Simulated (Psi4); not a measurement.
# OMP2/def2-TZVPP (core potential, density fitting for correlation) run of CsF (SMILES [F][Cs])

What is the vertical singlet–triplet gap of CsF at OMP2/def2-TZVPP (core potential, density fitting for correlation)? 

Program for the calculation: Psi4 1.11.

### 1 The system as given

CsF: 2 atoms, total charge 0, spin state singlet. As SMILES, `[F][Cs]`. The bond length is the measured one.

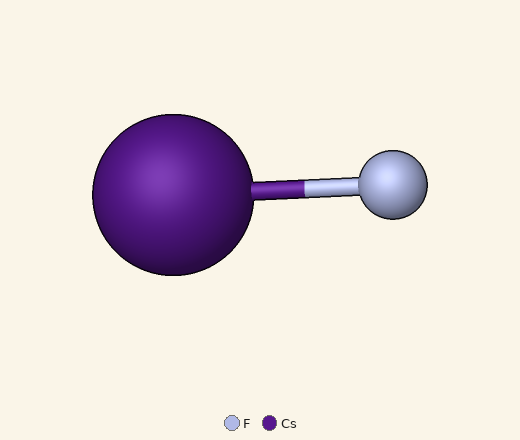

The structure, seen from a chosen angle (fluorine light blue, caesium purple).

### 2 The energy at OMP2/def2-TZVPP (core potential, density fitting for correlation)

csf.xyz reads:

```xyz
2
CsF
F      0.000000     0.000000     0.000000
Cs     0.000000     0.000000     2.345351
```

csf.py reads:

```python
import psi4

psi4.set_memory('1600 MB')
psi4.set_num_threads(1)
psi4.set_output_file('psi4.out', False)

with open('csf.xyz') as f:
    atoms = ''.join(f.readlines()[2:])
mol = psi4.geometry('0 1\n' + atoms + 'symmetry c1\nno_reorient\nno_com')

psi4.set_options({
    'basis': 'def2-TZVPP',
    'puream': True,
    'e_convergence': 1e-09,
    'd_convergence': 1e-08,
    'scf_type': 'pk',
    'num_frozen_docc': 1,
})

energy_value = psi4.energy('omp2')
print(f'omp2 energy: {energy_value:.10f} Eh')
```

Run with:

```
$ python csf.py
```

psi4.out:

```text
[...]
    !!!  WARNING: ECP capability is in beta. Please check occupations closely.  !!!
[...]
  Running in c1 symmetry.
[...]
  Nuclear repulsion =   18.275880268782796
[...]
  Multiplicity = 1
[...]
  Nalpha       = 9
  Nbeta        = 9
[...]
    Number of basis functions: 67
[...]
   @RHF iter   1:  -119.26655093977912   -9.39610e-01   7.98653e-03 ADIIS/DIIS
[...]
   @RHF iter  10:  -119.38101863619858   -1.27898e-12   3.05902e-09 DIIS
[...]
    Orbital Energies [Eh]
    ---------------------
    Doubly Occupied:
       1A    -26.058009     2A     -1.338281     3A     -1.260757
       4A     -0.644371     5A     -0.642788     6A     -0.642788
       7A     -0.423518     8A     -0.423518     9A     -0.404187
[...]
  @RHF Final Energy:  -119.38101863619858
   => Energetics <=
    Nuclear Repulsion Energy =             18.2758802687827959
    One-Electron Energy =                -211.6373639424172097
    Two-Electron Energy =                  73.9804650374358346
    Total Energy =                       -119.3810186361985757
[...]
 Multipole Moments:
 ------------------------------------------------------------------------------------
     Multipole            Electronic (a.u.)      Nuclear  (a.u.)        Total (a.u.)
 ------------------------------------------------------------------------------------
 L = 1.  Multiply by 2.5417464519 to convert [e a0] to [Debye]
 Dipole X            :         -0.0000000            0.0000000           -0.0000000
 Dipole Y            :          0.0000000            0.0000000            0.0000000
 Dipole Z            :        -36.6444910           39.8886395            3.2441485
 Magnitude           :                                                    3.2441485
[...]
	Warning: cc_lambda option is changed to TRUE
	For this residual convergence, default PCG convergence is:     1.00e-07
[...]
	DF-MP2 Total Energy (a.u.)         :  -119.79341593794155
[...]
	DF-MP2 Total Energy (a.u.)         :  -119.79832529070977
[...]
	DF-OMP2 Total Energy (a.u.)        :  -119.79832529070721
[...]
```

Standard output:

```text
omp2 energy: -119.7983252907 Eh
```

Wall time 7.5 s (1 thread of Intel Xeon Platinum 8488C (Sapphire Rapids), shared host); peak memory 0.24 GiB.

### 3 The triplet at the same level

input.json reads:

```json
{
  "schema_name": "qcschema_input",
  "schema_version": 1,
  "molecule": {
    "schema_name": "qcschema_molecule",
    "schema_version": 2,
    "symbols": ["F", "Cs"],
    "geometry": [0.0, 0.0, 0.0, 0.0, 0.0, 4.43207106],
    "molecular_charge": 0,
    "molecular_multiplicity": 3,
    "fix_symmetry": "c1",
    "fix_com": true,
    "fix_orientation": true
  },
  "driver": "energy",
  "model": {
    "method": "omp2",
    "basis": "def2-TZVPP"
  },
  "keywords": {
    "reference": "uhf",
    "puream": true,
    "e_convergence": 1e-09,
    "d_convergence": 1e-08,
    "scf_type": "pk",
    "num_frozen_docc": 1,
    "maxiter": 200
  }
}
```

Run with:

```
$ psi4 --qcschema input.json -n 1 --memory 1600MB
```

stdout:

```text
[...]
    !!!  WARNING: ECP capability is in beta. Please check occupations closely.  !!!
[...]
  Running in c1 symmetry.
[...]
  Nuclear repulsion =   18.275880260818742
[...]
  Multiplicity = 3
[...]
  Nalpha       = 10
  Nbeta        = 8
[...]
    Number of basis functions: 67
[...]
   @UHF iter   1:  -119.10369797283548   -7.76848e-01   4.44004e-03 ADIIS/DIIS
[...]
   @UHF iter  14:  -119.23155878015480   -3.35802e-11   8.92699e-09 DIIS
[...]
   @S^2 Observed:                2.006226506E+00
[...]
    Orbital Energies [Eh]
    ---------------------
    Alpha Occupied:
       1A    -26.471576     2A     -1.749894     3A     -1.328070
       4A     -0.940336     5A     -0.804250     6A     -0.804250
       7A     -0.682167     8A     -0.682167     9A     -0.660738
      10A     -0.123999
    Alpha Virtual:
      11A      0.014929    12A      0.014929    13A      0.021257
      14A      0.042695    15A      0.042992    16A      0.042992
      17A      0.044357    18A      0.044357    19A      0.055199
      20A      0.128787    21A      0.128787    22A      0.138422
      23A      0.138422    24A      0.163036    25A      0.367766
[...]
  @UHF Final Energy:  -119.23155878015480
   => Energetics <=
    Nuclear Repulsion Energy =             18.2758802608187416
    One-Electron Energy =                -207.9180978349507996
    Two-Electron Energy =                  70.4106587939772481
    Total Energy =                       -119.2315587801547991
  UHF NO Occupations:
  HONO-2 :    8  A 1.9987273
  HONO-1 :    9  A 1.0000000
[...]
 Multipole Moments:
 ------------------------------------------------------------------------------------
     Multipole            Electronic (a.u.)      Nuclear  (a.u.)        Total (a.u.)
 ------------------------------------------------------------------------------------
 L = 1.  Multiply by 2.5417464519 to convert [e a0] to [Debye]
 Dipole X            :         -0.0000001            0.0000000           -0.0000001
 Dipole Y            :          0.0000000            0.0000000            0.0000000
 Dipole Z            :        -40.6809525           39.8886395           -0.7923129
 Magnitude           :                                                    0.7923129
[...]
	Warning: cc_lambda option is changed to TRUE
	For this residual convergence, default PCG convergence is:     1.00e-07
[...]
	DF-SCS-MP2 Total Energy (a.u.)     :  -119.57039638665771
	DF-SOS-MP2 Total Energy (a.u.)     :  -119.56627229005676
[...]
	DF-SCS-OMP2 Total Energy (a.u.)    :  -119.57408232587647
	DF-SOS-OMP2 Total Energy (a.u.)    :  -119.54278231835373
	DF-SCS(N)-OMP2 Total Energy (a.u.) :  -119.38979546315856
[...]
	DF-OMP2 Total Energy (a.u.)        :  -119.58364052504756
[...]
```

The result, in JSON:

```text
{
 "driver": "energy",
 "model": {
  "method": "omp2",
  "basis": "def2-TZVPP"
 },
 "success": true,
 "return_result": -119.58364052504756,
 "properties": {
  "calcinfo_nbasis": 67,
  "calcinfo_nmo": 67,
  "calcinfo_nalpha": 10,
  "calcinfo_nbeta": 8,
  "calcinfo_natom": 2,
  "nuclear_repulsion_energy": 18.27588026081874,
  "return_energy": -119.58364052504756,
  "scf_one_electron_energy": -207.9180978349508,
  "scf_two_electron_energy": 70.41065879397725,
  "scf_dipole_moment": [-1.1982218752101178e-07, 1.2253175205887352e-09, -0.7923129241359703],
  "scf_total_energy": -119.2315587801548,
  "scf_iterations": 14,
  "mp2_same_spin_correlation_energy": -0.08961386901097973,
  "mp2_opposite_spin_correlation_energy": -0.2574719306938146,
  "mp2_singles_energy": 0.0,
  "mp2_doubles_energy": -0.3470857997047943,
  "mp2_correlation_energy": -0.3470857997048,
  "mp2_total_energy": -119.5786445798596
 }
}
```

It took 16 s on 1 thread of Intel Xeon Platinum 8488C (Sapphire Rapids), shared host; peak memory 0.24 GiB.

### 4 What came out

Level: OMP2/def2-TZVPP (core potential, density fitting for correlation), 1 core orbital frozen.

| quantity | value |
| --- | --- |
| singlet: total energy | -119.79833 Eh |
| singlet: HOMO energy (Hartree–Fock orbitals) | -11.00 eV |
| singlet: LUMO energy (Hartree–Fock orbitals) | 0.04 eV |
| singlet: HOMO–LUMO gap (Hartree–Fock orbitals) | 11.04 eV |
| singlet: correlation energy (1 core orbital frozen) | -417.3 mEh |
| triplet: total energy | -119.58364 Eh |
| triplet: HOMO energy (Hartree–Fock orbitals) (highest over α and β) | -3.37 eV |
| triplet: LUMO energy (Hartree–Fock orbitals) (lowest over α and β) | -0.76 eV |
| triplet: correlation energy (1 core orbital frozen) | -352.1 mEh |
| triplet: ⟨S²⟩ of the reference determinant | 2.006 |
| vertical energy of the triplet above the singlet | 5.842 eV |

At this shape the triplet lies 5.84 eV (564 kJ/mol) above the singlet.
